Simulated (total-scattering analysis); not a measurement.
# Ripples in G(r) from a short Q range: methanol

The sample is methanol at 300 K, 96 atoms in a periodic box. The method: ab initio molecular dynamics, DFT, revPBE-D3(BJ), plane waves, PAW, Langevin thermostat, no spin, fixed volume, run in the unnamed code. The density is 0.79 g/cm³, the mean pressure 0.1 GPa. All curves are averages over 0.8 ps. That is long enough for bond lengths and angles, too short for slow changes of the network. It starts from the last frame of a classical run.

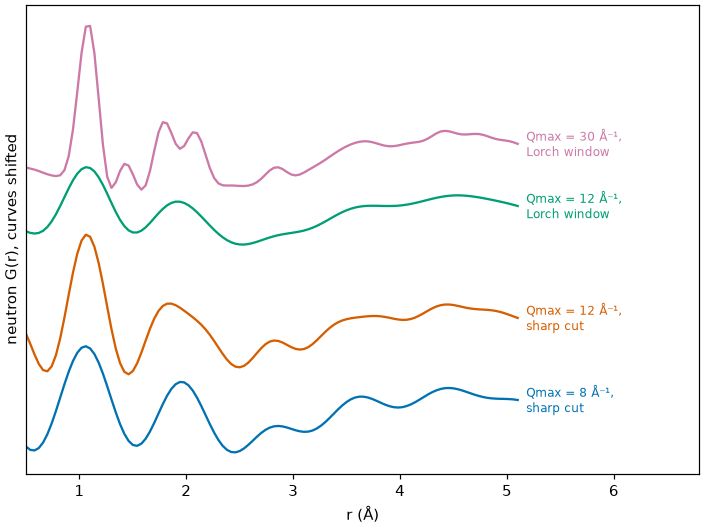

G(r) is the sine transform of Q(S(Q) − 1), and S(Q) is only known up to some Qmax. With a sharp cut and a larger Qmax narrow peaks get sharper: the one at 1.06 Å rises from 2.2 Å⁻² at 8 Å⁻¹ to 3.1 Å⁻² at 12 Å⁻¹.

Unless a measurement is named, the values are calculated.

Measured cost: 60 min on 4 threads of Arm Neoverse V1, shared host (unnamed code, dynamics of 1054 steps, revPBE-D3(BJ), H4CO, 96 atoms, k-mesh 1×1×1, cutoff 420 eV).
